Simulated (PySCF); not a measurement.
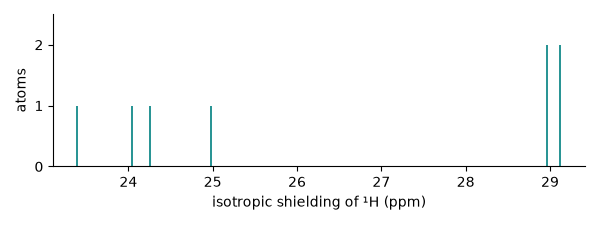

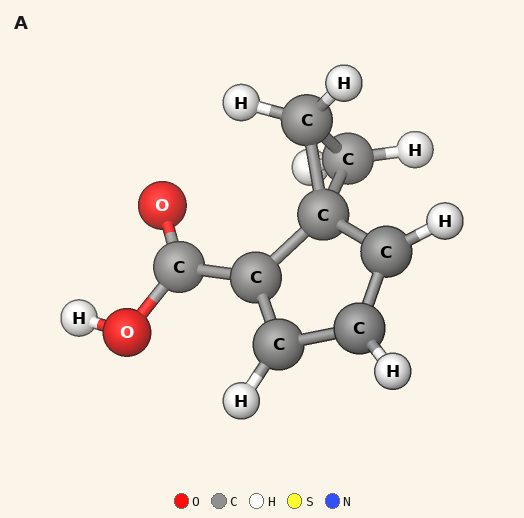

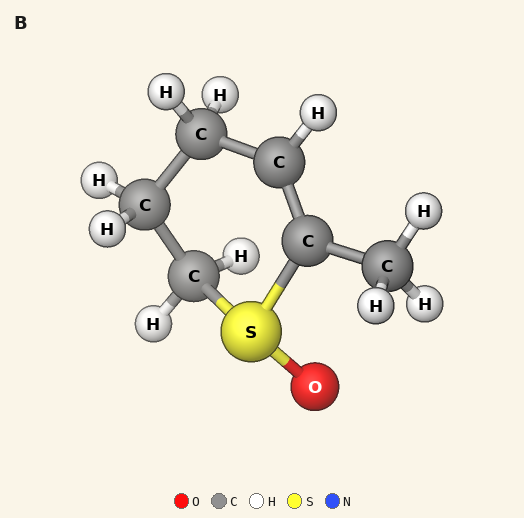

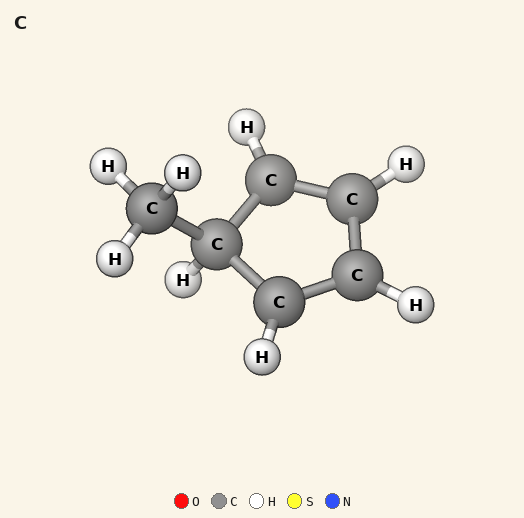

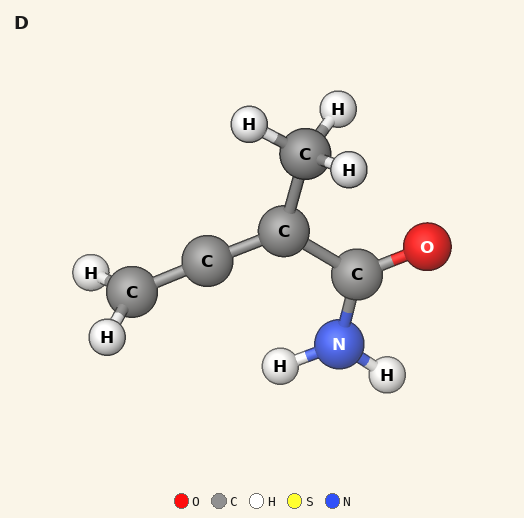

The sticks are computed shieldings of one of the molecules, for one fixed geometry (PBE0-D3(BJ)/def2-SVP) with near-equal lines merged to their mean. Low shielding means a high chemical shift. Method: GIAO PBE0/pcSseg-1 NMR shielding, non-relativistic, IEF-PCM acetonitrile (PySCF 2.14.0).

**Match the spectrum to a structure.**

A, `O=C(O)C1=CC=CC12CC2`. Its 8 H atoms give lines at 23.39, 24.05, 24.25, 24.97, 28.96 (2 atoms), 29.12 (2 atoms) ppm.

Timing: 4 timed runs behind this (PBE0/pcSseg-1 NMR shielding; inputs of 14 to 18 atoms) needed 12 to 65 s of wall time each, on one thread of various AMD EPYC and Intel Xeon processors. The hosts were shared with other jobs, which can slow a run.
